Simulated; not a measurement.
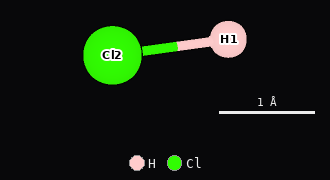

**Figure 1.** The input geometry (ball-and-stick view, seen at a tilt; atoms are numbered from 1 in the order of the input). Bond lengths as drawn: Cl–H 1.33 Å.

# Run report: HCl, geometry relaxation

The run: geometry relaxation of HCl. Method and program: RHF/aug-cc-pVTZ.

Figures and captions count atoms from 1; the log counts them from 0 in places.

### The input
```yaml
crystal:
  periodic: [false, false, false]
  atoms:
    - { symbol: H, position_ang: [0.0, 0.0, 0.0] }
    - { symbol: Cl, position_ang: [1.33, 0.0, 0.0] }
basis:
  gaussian: { orbitals: aug-cc-pVTZ }
hamiltonian:
  xc: hf
output:
  forces: true
relax:
  f_tol: 0.003
  max_steps: 120
```

Hardware: 1 thread of Intel Xeon @ 2.70GHz, 189 GiB of memory available, shared host.

Launched with:
```bash
dft run input.yaml --threads 1 --pin off --max-ram 2560MiB --backend cpu --events-out ev --progress --plain --runs-dir out
```

### What the program printed
```
The last accepted step is kept in [file] (removed where the run ends without a failure and the disk answers)
Engine: dft, x86_64-unknown-linux-gnu
Functional definition: HF
  exchange = exact_x
  correlation = 0
493 factors; their error is unknown
mean field evaluation 1: about -12519.5719 eV, gradient 1.0e1 eV
mean field evaluation 2: about -12519.9402 eV, gradient 4.2e0 eV
mean field evaluation 4: about -12519.9924 eV, gradient 2.9e-1 eV
mean field evaluation 8: about -12520.1037 eV, gradient 8.6e-5 eV
mean field -12520.10374846 eV, -460.1053263248 hartree, gradient 2.1e-5 eV, S^2 0.000000; 0 other end points of the search recorded, 0 dependent functions left out
the calculation of the forces begins
reference -12520.10374846 eV, -460.1053263248 hartree; 9, 9 occupied and 64, 64 virtual orbitals, 493 factors
relax step   1: F+E_penalty+E_count = -12520.10374846 eV  Δ(F+E_penalty+E_count) = +0.000e0 eV  max|allowed force component| = 1.880e0 eV/Å  Δτ_max = 0.0000 Å  (28 SCF iters, accepted)
these checks for a lower state are left out or cut short: starts, cluster_reference, orbital_swaps, neighbouring_geometries, increment
493 factors; their error is unknown
mean field evaluation 16: about -12520.1583 eV, gradient 2.4e-1 eV
mean field -12520.15836466 eV, -460.1073334331 hartree, gradient 7.6e-6 eV, S^2 0.000000; 0 other end points of the search recorded, 0 dependent functions left out
the calculation of the forces begins
reference -12520.15836466 eV, -460.1073334331 hartree; 9, 9 occupied and 64, 64 virtual orbitals, 493 factors
relax step   2: F+E_penalty+E_count = -12520.15836466 eV  Δ(F+E_penalty+E_count) = -5.462e-2 eV  max|allowed force component| = 7.034e-1 eV/Å  Δτ_max = 0.0208 Å  (26 SCF iters, accepted)
these checks for a lower state are left out or cut short: starts, cluster_reference, orbital_swaps, neighbouring_geometries, increment
493 factors; their error is unknown
mean field -12520.16581632 eV, -460.1076072765 hartree, gradient 7.6e-6 eV, S^2 0.000000; 0 other end points of the search recorded, 0 dependent functions left out
the calculation of the forces begins
reference -12520.16581632 eV, -460.1076072765 hartree; 9, 9 occupied and 64, 64 virtual orbitals, 493 factors
relax step   3: F+E_penalty+E_count = -12520.16581632 eV  Δ(F+E_penalty+E_count) = -7.452e-3 eV  max|allowed force component| = 7.180e-2 eV/Å  Δτ_max = 0.0115 Å  (26 SCF iters, accepted)
these checks for a lower state are left out or cut short: starts, cluster_reference, orbital_swaps, neighbouring_geometries, increment
493 factors; their error is unknown
mean field evaluation 32: about -12520.1659 eV, gradient 5.0e-4 eV
mean field -12520.16588025 eV, -460.1076096260 hartree, gradient 7.5e-6 eV, S^2 0.000000; 0 other end points of the search recorded, 0 dependent functions left out
the calculation of the forces begins
reference -12520.16588025 eV, -460.1076096260 hartree; 9, 9 occupied and 64, 64 virtual orbitals, 493 factors
relax step   4: F+E_penalty+E_count = -12520.16588025 eV  Δ(F+E_penalty+E_count) = -6.393e-5 eV  max|allowed force component| = 2.426e-2 eV/Å  Δτ_max = 0.0014 Å  (27 SCF iters, accepted)
these checks for a lower state are left out or cut short: starts, cluster_reference, orbital_swaps, neighbouring_geometries, increment
493 factors; their error is unknown
mean field -12520.16588858 eV, -460.1076099320 hartree, gradient 7.5e-6 eV, S^2 0.000000; 0 other end points of the search recorded, 0 dependent functions left out
the calculation of the forces begins
reference -12520.16588858 eV, -460.1076099320 hartree; 9, 9 occupied and 64, 64 virtual orbitals, 493 factors
relax step   5: F+E_penalty+E_count = -12520.16588858 eV  Δ(F+E_penalty+E_count) = -8.326e-6 eV  max|allowed force component| = 1.560e-5 eV/Å  Δτ_max = 0.0003 Å  (27 SCF iters, accepted)
```

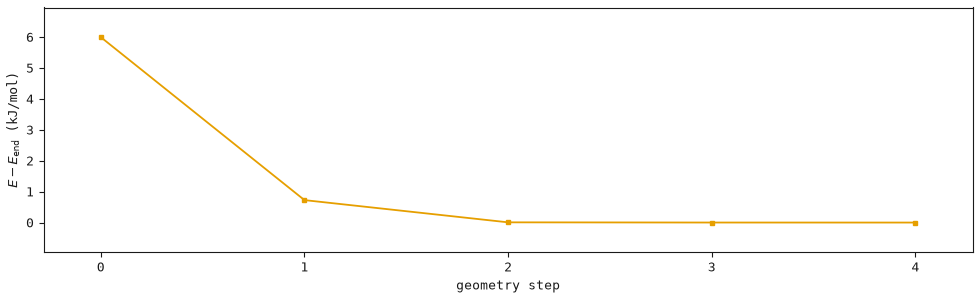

**Figure 2.** Progress of the relaxation, step by step (the first geometry is step 0 here and step 1 in the log).

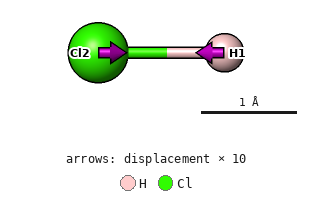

**Figure 3.** The starting structure with the displacements as pink arrows, magnified 10 times (ball-and-stick view, seen at a tilt). The two geometries are laid on each other by the best rigid fit. Over 4 geometry steps the energy falls by 6.00 kJ/mol. Largest force component: 1.9 eV/Å at the start, under 0.0001 eV/Å at the end. The largest moves after the best rigid fit, 0.031 Å, are those of H1 and Cl2. Largest moves by element: H 0.031 Å, Cl 0.031 Å. Among the contacts that change: H1–Cl2 1.330 → 1.267 Å. (Atoms are counted from 1 in the order of the input.)

```
493 factors; their error is unknown
mean field -12520.16588858 eV, -460.1076099320 hartree, gradient 7.5e-6 eV, S^2 0.000000; 1 other end points of the search recorded, 0 dependent functions left out
the calculation of the forces begins
reference -12520.16588858 eV, -460.1076099320 hartree; 9, 9 occupied and 64, 64 virtual orbitals, 493 factors
Total energy: -12520.16588858 eV, -460.1076099320 hartree
Atom 0 at     0.031278     0.000000    -0.000000 Å, force     0.000016    -0.000000    -0.000000 eV/Å
Atom 1 at     1.298722    -0.000000     0.000000 Å, force    -0.000016     0.000000     0.000000 eV/Å
Dipole moment:    -0.247984    -0.000000     0.000000 e Å
```

### Trajectory as extended XYZ (Å, eV, eV/Å), 5 frames, from step=1 to step=5
```
2
Properties=species:S:1:pos:R:3:forces:R:3 step=1 energy=-12520.10375
H     0.0000    0.0000    0.0000    1.8804   0.0000   0.0000
Cl    1.3300    0.0000    0.0000   -1.8804   0.0000   0.0000
2
Properties=species:S:1:pos:R:3:forces:R:3 step=2 energy=-12520.15836
H     0.0208    0.0000    0.0000    0.7034   0.0000   0.0000
Cl    1.3092    0.0000    0.0000   -0.7034   0.0000   0.0000
2
Properties=species:S:1:pos:R:3:forces:R:3 step=3 energy=-12520.16582
H     0.0323    0.0000    0.0000   -0.0718   0.0000   0.0000
Cl    1.2977    0.0000    0.0000    0.0718   0.0000   0.0000
2
Properties=species:S:1:pos:R:3:forces:R:3 step=4 energy=-12520.16588
H     0.0309    0.0000    0.0000    0.0243   0.0000   0.0000
Cl    1.2991    0.0000    0.0000   -0.0243   0.0000   0.0000
2
Properties=species:S:1:pos:R:3:forces:R:3 step=5 energy=-12520.16589
H     0.0313    0.0000    0.0000    0.0000   0.0000   0.0000
Cl    1.2987    0.0000    0.0000    0.0000   0.0000   0.0000
```

### Key numbers

| quantity | value |
| --- | --- |
| outcome | converged |
| total energy | −12520.1659 eV |
| mean-field energy | −12520.1659 eV |
| largest force (length of the vector) at the end | under 0.001 eV/Å |
| wall time | 2.6 s |
| peak memory | 0.11 GiB |
